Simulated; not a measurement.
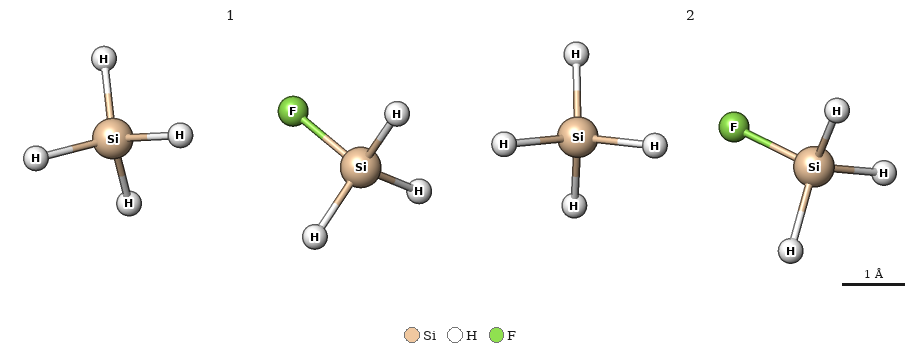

Two geometries of Si₂H₇F (coarse preliminary run), drawn at one scale. One is the start of a relaxation, the other its converged end. The picture is a ball-and-stick view, seen from a free direction.

Computed with an electronic-structure code, RKS PBE-D4/def2-SVP. Settings: force threshold 0.03 eV/Å; at most 250 steps.

Which of the two is the end point?

Answer. Structure 2 is the relaxed one. The F atom moves most after the best rigid fit: 0.40 Å. By element the largest moves are F 0.40 Å, H 0.36 Å, Si 0.11 Å. Near-neighbour distances that change, for instance: H–Si 1.455 → 1.499 Å, F–Si 1.606 → 1.647 Å. Among the angles between lasting bonds that change: F–Si–H 105.3° → 108.8°, F–Si–H 105.6° → 108.6°, H–Si–H 113.3° → 110.4°. After 12 geometry steps the energy has fallen by 0.215 eV. The largest force component goes from 1.2 to 0.022 eV/Å. The forces were under the threshold at step 4 (counted from 0), but the run went on from there.

Limits of the set-up: the start holds two separate molecules, 3.1 Å apart at their closest, whose relative position is a soft coordinate.

The run behind this (10 atoms in its input) took 7.5 s of wall time on 4 threads of Arm Neoverse V2. Command: `dft run in.yaml --threads 4 --pin off --events-out ev --progress --plain --max-ram 9574MiB`. The host was shared, so the time is rough. The program was a development build.
